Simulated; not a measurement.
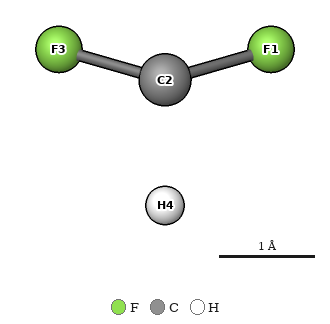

**Figure 1.** The input geometry of run A (ball-and-stick view, seen on its broad side; atoms are numbered from 1 in the order of the input). Bond lengths as drawn: C–F 1.26 Å.

## What a change does: single-point calculation on CHF$_{2}$

System: CHF$_{2}$, charge +1, multiplicity 3.
Method of run A: UKS r2SCAN-D4/def2-TZVPP.

The geometry comes from this level: PBE0-D4/def2-TZVPP. Text and figures count atoms from 1; the logs count them from 0 in places.

**Input file, run A**
```yaml
crystal:
  periodic: [false, false, false]
  atoms:
    - { symbol: F, position_ang: [-1.11224892, -0.10244105, -0.12108213] }
    - { symbol: C, position_ang: [-0.01397933, 0.27810091, 0.37772178] }
    - { symbol: F, position_ang: [1.11873922, -0.0894006, -0.04854639] }
    - { symbol: H, position_ang: [-0.00228097, 1.54322074, -0.20955325] }
magnetization:
  spin_polarized: true
  initial_magnetization: 2
total_charge: 1
basis:
  gaussian: { orbitals: def2-TZVPP }
hamiltonian:
  xc: r2scan
  dispersion: d4
```

Command:
```bash
dft run input.yaml --threads 2 --pin off --max-ram 5120MiB --backend cpu --events-out ev --progress --plain --runs-dir out
```

Hardware: 2 threads of Intel Xeon @ 2.90GHz (Ice Lake), 64 GiB of memory available, shared host.

**Output (run A)**
```
Engine: dft, x86_64-unknown-linux-gnu
Functional definition: r2SCAN
  parameter k0 = 0.174
  parameter k1 = 0.065
  parameter a1 = 4.9479
  exchange = r2scan_x(k0 = k0, k1 = k1, a1 = a1)
  correlation = r2scan_c
551 factors; their error is unknown
mean field evaluation 1: about -6464.1540 eV, gradient 5.1e1 eV
mean field evaluation 2: about -6446.3005 eV, gradient 9.0e1 eV
mean field evaluation 4: about -6471.1583 eV, gradient 3.2e0 eV
mean field evaluation 8: about -6471.1982 eV, gradient 2.1e-1 eV
mean field evaluation 16: about -6471.1983 eV, gradient 6.2e-5 eV
mean field -6471.19825316 eV, -237.8121494680 hartree, gradient 6.1e-5 eV, S^2 2.005235; 0 other end points of the search recorded, 0 dependent functions left out
reference -6471.19826072 eV, -237.8121497458 hartree; 13, 11 occupied and 94, 96 virtual orbitals, 551 factors
Total energy: -6471.20338254 eV, -237.8123379693 hartree
```

The input of run B differs as follows (lines with − go, lines with + come):
```diff
-  xc: r2scan
+  xc: pbe
```

How does run B compare with run A?

The total energies belong to different methods, so their difference says nothing on which is more stable or more accurate. The functional changes from r2SCAN to PBE.

**Output (run B)**
```
Engine: dft, x86_64-unknown-linux-gnu
Functional definition: PBE
  parameter kappa = 0.804
  parameter beta = 0.06672455060314922
  exchange = pbe_x(kappa = kappa, mu = beta*pi^2/3)
  correlation = pbe_c(beta = beta)
551 factors; their error is unknown
mean field evaluation 1: about -6459.6175 eV, gradient 5.4e1 eV
mean field evaluation 2: about -6421.8453 eV, gradient 1.1e2 eV
mean field evaluation 4: about -6467.4041 eV, gradient 8.2e0 eV
mean field evaluation 8: about -6467.6659 eV, gradient 1.1e-1 eV
mean field evaluation 16: about -6467.6578 eV, gradient 1.6e-4 eV
mean field -6467.65778180 eV, -237.6820395452 hartree, gradient 4.1e-5 eV, S^2 2.002482; 0 other end points of the search recorded, 0 dependent functions left out
reference -6467.65780694 eV, -237.6820404691 hartree; 13, 11 occupied and 94, 96 virtual orbitals, 551 factors
Total energy: -6467.67986061 eV, -237.6828509265 hartree
```

**The two runs side by side**

| quantity | run A | run B |
| --- | --- | --- |
| outcome | converged | converged |
| total energy (hartree) | −237.812338 | −237.682851 |
| ⟨S²⟩ | 2.005 | 2.002 |
| basis functions | 107 | 107 |
| wall time (shared host) | 1.5 s | 0.93 s |
